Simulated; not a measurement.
AlPH6O2: nudged elastic band (part 1 of 2)

System: AlPH6O2.
Method: RHF/6-31G*.

The run did not end well. It belongs to a series of runs on one base structure; here: band between the two ends.

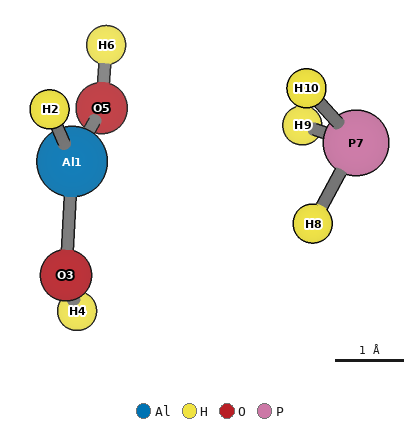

**Figure 1.** The starting structure (ball-and-stick view, seen at a tilt; atoms are numbered from 1 in the order of the input). Sticks mark near contacts. Bond lengths as drawn: Al–H 1.57 Å, Al–O 1.69 to 1.70 Å, H–O 0.94 Å and H–P 1.40 Å.

## What the run reported

```tsv
quantity	value
outcome	not converged
barrier, forward (band not converged)	0.484 eV
barrier, backward	0.473 eV
hardware	1 thread of Arm Neoverse V2, 24 GiB of memory available, shared host
wall time	12 min
peak memory	0.14 GiB
```

## Diagnosis

The run did not converge: “NEB band did not converge after 60 iterations: max|band force component| = 2.90e0 eV/Å (threshold 5.0e-2); raise `neb.max_iterations` in a new run, which can start from the last band evaluated (`neb.initial_path`, with `crystal.atoms` and `neb.final_atoms` set to its first and last images), add images, or start from endpoints closer to local minima …” Its last values are not results.

## The input
```yaml
crystal:
  periodic: [false, false, false]
  atoms:
    - { symbol: Al, position_ang: [0.151242, -0.772192, 0.025149] }
    - { symbol: H, position_ang: [-0.21007, -1.266228, 1.471684] }
    - { symbol: O, position_ang: [1.760264, -0.810715, -0.488928] }
    - { symbol: H, position_ang: [2.048532, -0.551646, -1.350357] }
    - { symbol: O, position_ang: [-1.0197, -0.20919, -1.063789] }
    - { symbol: H, position_ang: [-1.945119, -0.159725, -0.884398] }
    - { symbol: P, position_ang: [0.156162, 3.313215, 1.423589] }
    - { symbol: H, position_ang: [1.401271, 2.671416, 1.343011] }
    - { symbol: H, position_ang: [-0.418435, 2.63048, 0.339905] }
    - { symbol: H, position_ang: [-0.369047, 2.465385, 2.410935] }
basis:
  gaussian: { orbitals: "6-31G*" }
hamiltonian:
  xc: hf
neb:
  order_check: false
  images: 9
  f_tol: 0.05
  max_iterations: 60
  final_atoms:
    - { symbol: Al, position_ang: [0.03841854, 0.83890884, -0.31389734] }
    - { symbol: H, position_ang: [0.42506073, -0.92351603, 2.7286523] }
    - { symbol: O, position_ang: [1.29085817, -0.25015996, 0.02224917] }
    - { symbol: H, position_ang: [1.37131485, -1.1541067, -0.23533595] }
    - { symbol: O, position_ang: [-1.32284498, 0.41960129, -1.22852889] }
    - { symbol: H, position_ang: [-1.53327326, -0.41272031, -1.61977103] }
    - { symbol: P, position_ang: [0.13529423, 2.95929855, 0.63479771] }
    - { symbol: H, position_ang: [1.49931733, 3.2016102, 0.4055808] }
    - { symbol: H, position_ang: [-0.34453788, 3.67521026, -0.47379787] }
    - { symbol: H, position_ang: [-0.00450774, -1.04332613, 3.30685211] }
  initial_path:
    images:
      - { positions_ang: [[0.151242, -0.772192, 0.025149], [-0.21007, -1.266228, 1.471684], [1.760264, -0.810715, -0.488928], [2.048532, -0.551646, -1.350357], [-1.0197, -0.20919, -1.063789], [-1.945119, -0.159725, -0.884398], [0.156162, 3.313215, 1.423589], [1.401271, 2.671416, 1.343011], [-0.418435, 2.63048, 0.339905], [-0.369047, 2.465385, 2.410935]] }
      - { positions_ang: [[0.12732202, -0.61836754, 0.01878726], [-0.17495272, -1.01472676, 1.55778459], [1.72869815, -0.64011776, -0.55967206], [2.02559678, -0.62141523, -1.27807609], [-1.11126512, -0.17598062, -1.04095045], [-1.95017739, -0.30863052, -0.85963728], [0.13512936, 3.13904724, 1.30191988], [1.23395503, 2.63589885, 1.50202458], [-0.16049598, 2.74914106, 0.26373136], [-0.29871014, 2.16595128, 2.3208892]] }
      - { positions_ang: [[0.10340204, -0.46454307, 0.01242552], [-0.13983543, -0.76322552, 1.64388517], [1.69713229, -0.46952053, -0.63041612], [2.00266157, -0.69118447, -1.20579517], [-1.20283023, -0.14277124, -1.01811189], [-1.95523578, -0.45753603, -0.83487656], [0.11409673, 2.96487948, 1.18025076], [1.06663907, 2.60038169, 1.66103816], [0.09744304, 2.86780212, 0.18755773], [-0.22837328, 1.86651756, 2.2308434]] }
      - { positions_ang: [[0.07948205, -0.31071861, 0.00606378], [-0.10471815, -0.51172429, 1.72998576], [1.66556644, -0.29892329, -0.70116017], [1.97972635, -0.7609537, -1.13351426], [-1.29439535, -0.10956186, -0.99527334], [-1.96029418, -0.60644155, -0.81011584], [0.09306409, 2.79071173, 1.05858164], [0.8993231, 2.56486454, 1.82005174], [0.35538207, 2.98646319, 0.11138409], [-0.15803642, 1.56708384, 2.1407976]] }
      - { positions_ang: [[0.05556207, -0.15689414, -0.00029796], [-0.06960087, -0.26022305, 1.81608635], [1.63400059, -0.12832606, -0.77190423], [1.95679113, -0.83072293, -1.06123335], [-1.38596047, -0.07635248, -0.97243479], [-1.96535257, -0.75534707, -0.78535512], [0.07203145, 2.61654397, 0.93691252], [0.73200713, 2.52934739, 1.97906532], [0.61332109, 3.10512425, 0.03521046], [-0.08769956, 1.26765012, 2.05075179]] }
      - { positions_ang: [[0.03164209, -0.00306968, -0.0066597], [-0.03448358, -0.00872181, 1.90218693], [1.60243473, 0.04227118, -0.84264829], [1.93385591, -0.90049217, -0.98895244], [-1.47752558, -0.0431431, -0.94959623], [-1.97041096, -0.90425258, -0.7605944], [0.05099882, 2.44237621, 0.8152434], [0.56469117, 2.49383023, 2.1380789], [0.87126011, 3.22378531, -0.04096318], [-0.0173627, 0.96821641, 1.96070599]] }
      - { positions_ang: [[0.03299738, 0.16532603, -0.06810722], [0.05742528, -0.19168065, 2.06748], [1.54011942, -0.01621505, -0.6696688], [1.8213477, -0.95121507, -0.83822914], [-1.44658946, 0.04940578, -1.00538276], [-1.88298342, -0.80594613, -0.93242972], [0.0678579, 2.54576068, 0.77915426], [0.7516164, 2.63538623, 1.79157928], [0.62810051, 3.3140703, -0.12753012], [-0.01479171, 0.5659079, 2.22993522]] }
      - { positions_ang: [[0.03435267, 0.33372173, -0.12955475], [0.14933414, -0.3746395, 2.23277308], [1.47780411, -0.07470128, -0.49668931], [1.70883949, -1.00193798, -0.68750584], [-1.41565334, 0.14195466, -1.0611693], [-1.79555588, -0.70763968, -1.10426505], [0.08471698, 2.64914514, 0.74306513], [0.93854163, 2.77694222, 1.44507966], [0.38494091, 3.40435529, -0.21409705], [-0.01222072, 0.16359939, 2.49916444]] }
      - { positions_ang: [[0.03570796, 0.50211743, -0.19100228], [0.241243, -0.55759834, 2.39806615], [1.4154888, -0.1331875, -0.32370981], [1.59633128, -1.05266089, -0.53678254], [-1.38471722, 0.23450353, -1.11695583], [-1.70812834, -0.60933322, -1.27610038], [0.10157606, 2.75252961, 0.70697599], [1.12546686, 2.91849821, 1.09858004], [0.14178131, 3.49464028, -0.30066399], [-0.00964972, -0.23870912, 2.76839366]] }
      - { positions_ang: [[0.03706325, 0.67051314, -0.25244981], [0.33315186, -0.74055718, 2.56335922], [1.35317349, -0.19167373, -0.15073032], [1.48382306, -1.10338379, -0.38605925], [-1.3537811, 0.32705241, -1.17274236], [-1.6207008, -0.51102677, -1.4479357], [0.11843515, 2.85591408, 0.67088685], [1.3123921, 3.06005421, 0.75208042], [-0.10137828, 3.58492527, -0.38723093], [-0.00707873, -0.64101763, 3.03762288]] }
      - { positions_ang: [[0.03841854, 0.83890884, -0.31389734], [0.42506073, -0.92351603, 2.7286523], [1.29085817, -0.25015996, 0.02224917], [1.37131485, -1.1541067, -0.23533595], [-1.32284498, 0.41960129, -1.22852889], [-1.53327326, -0.41272031, -1.61977103], [0.13529423, 2.95929855, 0.63479771], [1.49931733, 3.2016102, 0.4055808], [-0.34453788, 3.67521026, -0.47379787], [-0.00450774, -1.04332613, 3.30685211]] }
```

Command:
```bash
dft run input.yaml --threads 1 --pin off --max-ram 2048MiB --backend cpu --events-out ev --progress --plain --runs-dir out
```

## Log
```
Engine: dft, aarch64-unknown-linux-gnu
Functional definition: HF
  exchange = exact_x
  correlation = 0
820 factors; integrals over basis functions are off by at most 4.8e-4 eV
mean field evaluation 1: about -20020.3534 eV, gradient 5.0e1 eV
mean field evaluation 2: about -20020.4015 eV, gradient 5.0e1 eV
mean field evaluation 4: about -20025.2924 eV, gradient 2.8e0 eV
mean field evaluation 8: about -20025.3356 eV, gradient 1.1e-1 eV
mean field -20025.33566714 eV, -735.9175121075 hartree, gradient 1.4e-5 eV, S^2 0.000000; 0 other end points of the search recorded, 0 dependent functions left out
the calculation of the forces begins
reference -20025.33566714 eV, -735.9175121075 hartree; 25, 25 occupied and 55, 55 virtual orbitals, 820 factors
820 factors; integrals over basis functions are off by at most 9.6e-4 eV
mean field evaluation 16: about -20025.2781 eV, gradient 2.7e0 eV
mean field -20025.32439391 eV, -735.9170978237 hartree, gradient 2.1e-5 eV, S^2 0.000000; 0 other end points of the search recorded, 0 dependent functions left out
[... from here on the field's lines of each further geometry are left out, up to the last ...]
NEB iter   1: max|band force component| = 3.409e1 eV/Å  barrier→ = 12.7537 eV  barrier← = 12.7424 eV  Δτ_max = 0.2000 Å  (393 SCF iters)
NEB iter   2: max|band force component| = 8.503e0 eV/Å  barrier→ = 4.0962 eV  barrier← = 4.0849 eV  Δτ_max = 0.2000 Å  (285 SCF iters)
NEB iter   3: max|band force component| = 5.130e0 eV/Å  barrier→ = 2.3100 eV  barrier← = 2.2988 eV  Δτ_max = 0.2000 Å  (273 SCF iters)
NEB iter   4: max|band force component| = 1.838e0 eV/Å  barrier→ = 1.5192 eV  barrier← = 1.5079 eV  Δτ_max = 0.2000 Å  (271 SCF iters)
NEB iter   5: max|band force component| = 3.739e0 eV/Å  barrier→ = 2.1468 eV  barrier← = 2.1355 eV  Δτ_max = 0.1017 Å  (269 SCF iters)
NEB iter   6: max|band force component| = 1.915e0 eV/Å  barrier→ = 2.0419 eV  barrier← = 2.0306 eV  Δτ_max = 0.1023 Å  (271 SCF iters)
NEB iter   7: max|band force component| = 6.976e-1 eV/Å  barrier→ = 1.9714 eV  barrier← = 1.9601 eV  Δτ_max = 0.1994 Å  (271 SCF iters)
NEB iter   8: max|band force component| = 6.871e-1 eV/Å  barrier→ = 1.8500 eV  barrier← = 1.8388 eV  Δτ_max = 0.1992 Å  (271 SCF iters)
NEB iter   9: max|band force component| = 7.056e-1 eV/Å  barrier→ = 1.4341 eV  barrier← = 1.4228 eV  Δτ_max = 0.2000 Å  (269 SCF iters)
NEB iter  10: max|band force component| = 5.916e-1 eV/Å  barrier→ = 1.1440 eV  barrier← = 1.1328 eV  Δτ_max = 0.2000 Å  (271 SCF iters)
NEB iter  11: max|band force component| = 7.421e-1 eV/Å  barrier→ = 0.8451 eV  barrier← = 0.8339 eV  Δτ_max = 0.1003 Å  (272 SCF iters)
NEB iter  12: max|band force component| = 6.775e-1 eV/Å  barrier→ = 0.7707 eV  barrier← = 0.7595 eV  Δτ_max = 0.1002 Å  (266 SCF iters)
NEB iter  13: max|band force component| = 6.203e-1 eV/Å  barrier→ = 0.6498 eV  barrier← = 0.6385 eV  CI = image 4  Δτ_max = 0.1003 Å  (271 SCF iters)
NEB iter  14: max|band force component| = 1.112e0 eV/Å  barrier→ = 0.6795 eV  barrier← = 0.6683 eV  CI = image 4  Δτ_max = 0.0501 Å  (269 SCF iters)
NEB iter  15: max|band force component| = 1.090e0 eV/Å  barrier→ = 0.6519 eV  barrier← = 0.6407 eV  CI = image 4  Δτ_max = 0.1024 Å  (250 SCF iters)
NEB iter  16: max|band force component| = 1.214e0 eV/Å  barrier→ = 0.5929 eV  barrier← = 0.5816 eV  CI = image 4  Δτ_max = 0.0508 Å  (273 SCF iters)
NEB iter  17: max|band force component| = 6.001e-1 eV/Å  barrier→ = 0.5656 eV  barrier← = 0.5543 eV  CI = image 4  Δτ_max = 0.1003 Å  (263 SCF iters)
NEB iter  18: max|band force component| = 7.487e-1 eV/Å  barrier→ = 0.5661 eV  barrier← = 0.5548 eV  CI = image 5  Δτ_max = 0.2000 Å  (267 SCF iters)
NEB iter  19: max|band force component| = 1.173e0 eV/Å  barrier→ = 0.7693 eV  barrier← = 0.7580 eV  CI = image 5  Δτ_max = 0.0997 Å  (262 SCF iters)
NEB iter  20: max|band force component| = 1.188e0 eV/Å  barrier→ = 0.7053 eV  barrier← = 0.6941 eV  CI = image 5  Δτ_max = 0.1982 Å  (256 SCF iters)
NEB iter  21: max|band force component| = 1.144e0 eV/Å  barrier→ = 0.5461 eV  barrier← = 0.5348 eV  CI = image 5  Δτ_max = 0.1999 Å  (257 SCF iters)
NEB iter  22: max|band force component| = 1.527e0 eV/Å  barrier→ = 0.4839 eV  barrier← = 0.4727 eV  CI = image 5  Δτ_max = 0.1994 Å  (266 SCF iters)
NEB iter  23: max|band force component| = 1.467e0 eV/Å  barrier→ = 0.5362 eV  barrier← = 0.5249 eV  CI = image 5  Δτ_max = 0.1955 Å  (267 SCF iters)
NEB iter  24: max|band force component| = 2.114e0 eV/Å  barrier→ = 0.6139 eV  barrier← = 0.6027 eV  CI = image 5  Δτ_max = 0.1998 Å  (272 SCF iters)
NEB iter  25: max|band force component| = 1.978e0 eV/Å  barrier→ = 0.6301 eV  barrier← = 0.6188 eV  CI = image 5  Δτ_max = 0.2000 Å  (256 SCF iters)
NEB iter  26: max|band force component| = 1.575e0 eV/Å  barrier→ = 0.5342 eV  barrier← = 0.5229 eV  CI = image 5  Δτ_max = 0.1992 Å  (243 SCF iters)
NEB iter  27: max|band force component| = 1.927e0 eV/Å  barrier→ = 0.4501 eV  barrier← = 0.4389 eV  CI = image 5  Δτ_max = 0.2000 Å  (260 SCF iters)
NEB iter  28: max|band force component| = 1.872e0 eV/Å  barrier→ = 0.4441 eV  barrier← = 0.4328 eV  CI = image 5  Δτ_max = 0.2000 Å  (269 SCF iters)
NEB iter  29: max|band force component| = 1.537e0 eV/Å  barrier→ = 0.6207 eV  barrier← = 0.6094 eV  CI = image 5  Δτ_max = 0.2000 Å  (252 SCF iters)
NEB iter  30: max|band force component| = 1.648e0 eV/Å  barrier→ = 0.5601 eV  barrier← = 0.5488 eV  CI = image 5  Δτ_max = 0.2000 Å  (269 SCF iters)
NEB iter  31: max|band force component| = 1.781e0 eV/Å  barrier→ = 0.5415 eV  barrier← = 0.5302 eV  CI = image 5  Δτ_max = 0.2000 Å  (253 SCF iters)
NEB iter  32: max|band force component| = 1.958e0 eV/Å  barrier→ = 0.5567 eV  barrier← = 0.5454 eV  CI = image 5  Δτ_max = 0.2000 Å  (255 SCF iters)
NEB iter  33: max|band force component| = 3.322e0 eV/Å  barrier→ = 0.6463 eV  barrier← = 0.6350 eV  CI = image 4  Δτ_max = 0.2000 Å  (266 SCF iters)
NEB iter  34: max|band force component| = 1.559e0 eV/Å  barrier→ = 0.6511 eV  barrier← = 0.6398 eV  CI = image 5  Δτ_max = 0.1975 Å  (258 SCF iters)
NEB iter  35: max|band force component| = 2.980e0 eV/Å  barrier→ = 0.6177 eV  barrier← = 0.6064 eV  CI = image 4  Δτ_max = 0.2000 Å  (274 SCF iters)
NEB iter  36: max|band force component| = 1.532e0 eV/Å  barrier→ = 0.7730 eV  barrier← = 0.7618 eV  CI = image 5  Δτ_max = 0.1962 Å  (258 SCF iters)
NEB iter  37: max|band force component| = 1.275e0 eV/Å  barrier→ = 0.6177 eV  barrier← = 0.6065 eV  CI = image 5  Δτ_max = 0.1995 Å  (273 SCF iters)
NEB iter  38: max|band force component| = 3.111e0 eV/Å  barrier→ = 0.6138 eV  barrier← = 0.6026 eV  CI = image 4  Δτ_max = 0.2000 Å  (269 SCF iters)
NEB iter  39: max|band force component| = 1.451e0 eV/Å  barrier→ = 0.6315 eV  barrier← = 0.6202 eV  CI = image 5  Δτ_max = 0.2000 Å  (264 SCF iters)
NEB iter  40: max|band force component| = 1.867e0 eV/Å  barrier→ = 0.6756 eV  barrier← = 0.6643 eV  CI = image 5  Δτ_max = 0.1000 Å  (252 SCF iters)
NEB iter  41: max|band force component| = 2.178e0 eV/Å  barrier→ = 0.6526 eV  barrier← = 0.6414 eV  CI = image 5  Δτ_max = 0.1767 Å  (263 SCF iters)
NEB iter  42: max|band force component| = 2.263e0 eV/Å  barrier→ = 0.6509 eV  barrier← = 0.6397 eV  CI = image 5  Δτ_max = 0.2000 Å  (250 SCF iters)
NEB iter  43: max|band force component| = 3.189e0 eV/Å  barrier→ = 1.0129 eV  barrier← = 1.0016 eV  CI = image 4  Δτ_max = 0.2000 Å  (242 SCF iters)
NEB iter  44: max|band force component| = 1.639e0 eV/Å  barrier→ = 0.6273 eV  barrier← = 0.6160 eV  CI = image 5  Δτ_max = 0.1981 Å  (255 SCF iters)
NEB iter  45: max|band force component| = 2.240e0 eV/Å  barrier→ = 0.7722 eV  barrier← = 0.7609 eV  CI = image 5  Δτ_max = 0.1990 Å  (246 SCF iters)
NEB iter  46: max|band force component| = 1.784e0 eV/Å  barrier→ = 0.8317 eV  barrier← = 0.8205 eV  CI = image 5  Δτ_max = 0.2000 Å  (257 SCF iters)
NEB iter  47: max|band force component| = 2.420e0 eV/Å  barrier→ = 0.8400 eV  barrier← = 0.8288 eV  CI = image 4  Δτ_max = 0.2000 Å  (264 SCF iters)
NEB iter  48: max|band force component| = 1.803e0 eV/Å  barrier→ = 0.6922 eV  barrier← = 0.6809 eV  CI = image 5  Δτ_max = 0.2000 Å  (252 SCF iters)
NEB iter  49: max|band force component| = 1.090e0 eV/Å  barrier→ = 0.5217 eV  barrier← = 0.5104 eV  CI = image 5  Δτ_max = 0.1889 Å  (263 SCF iters)
NEB iter  50: max|band force component| = 2.557e0 eV/Å  barrier→ = 0.7068 eV  barrier← = 0.6955 eV  CI = image 4  Δτ_max = 0.1985 Å  (262 SCF iters)
NEB iter  51: max|band force component| = 1.875e0 eV/Å  barrier→ = 0.5353 eV  barrier← = 0.5240 eV  CI = image 5  Δτ_max = 0.1996 Å  (256 SCF iters)
NEB iter  52: max|band force component| = 3.136e0 eV/Å  barrier→ = 0.7235 eV  barrier← = 0.7122 eV  CI = image 4  Δτ_max = 0.1985 Å  (250 SCF iters)
NEB iter  53: max|band force component| = 1.071e0 eV/Å  barrier→ = 0.4073 eV  barrier← = 0.3960 eV  CI = image 5  Δτ_max = 0.1931 Å  (257 SCF iters)
NEB iter  54: max|band force component| = 1.503e0 eV/Å  barrier→ = 0.4752 eV  barrier← = 0.4639 eV  CI = image 5  Δτ_max = 0.1000 Å  (250 SCF iters)
NEB iter  55: max|band force component| = 2.312e0 eV/Å  barrier→ = 0.6319 eV  barrier← = 0.6206 eV  CI = image 4  Δτ_max = 0.1974 Å  (244 SCF iters)
NEB iter  56: max|band force component| = 2.095e0 eV/Å  barrier→ = 0.5143 eV  barrier← = 0.5030 eV  CI = image 4  Δτ_max = 0.2000 Å  (253 SCF iters)
NEB iter  57: max|band force component| = 3.919e0 eV/Å  barrier→ = 1.0355 eV  barrier← = 1.0242 eV  CI = image 5  Δτ_max = 0.1003 Å  (257 SCF iters)
NEB iter  58: max|band force component| = 3.598e0 eV/Å  barrier→ = 0.7631 eV  barrier← = 0.7518 eV  CI = image 5  Δτ_max = 0.2000 Å  (260 SCF iters)
NEB iter  59: max|band force component| = 1.388e0 eV/Å  barrier→ = 0.3372 eV  barrier← = 0.3259 eV  CI = image 5  Δτ_max = 0.2000 Å  (253 SCF iters)
the calculation of the forces begins
reference -20025.22117381 eV, -735.9133045551 hartree; 25, 25 occupied and 55, 55 virtual orbitals, 819 factors
these checks for a lower state are left out or cut short: starts, cluster_reference, orbital_swaps, neighbouring_geometries, increment
819 factors; integrals over basis functions are off by at most 1.0e-3 eV
mean field -20025.27807732 eV, -735.9153957206 hartree, gradient 1.2e-5 eV, S^2 0.000000; 0 other end points of the search recorded, 0 dependent functions left out
the calculation of the forces begins
reference -20025.27807732 eV, -735.9153957206 hartree; 25, 25 occupied and 55, 55 virtual orbitals, 819 factors
NEB iter  60: max|band force component| = 2.896e0 eV/Å  barrier→ = 0.4844 eV  barrier← = 0.4731 eV  CI = image 4  Δτ_max = 0.1990 Å  (246 SCF iters)
```
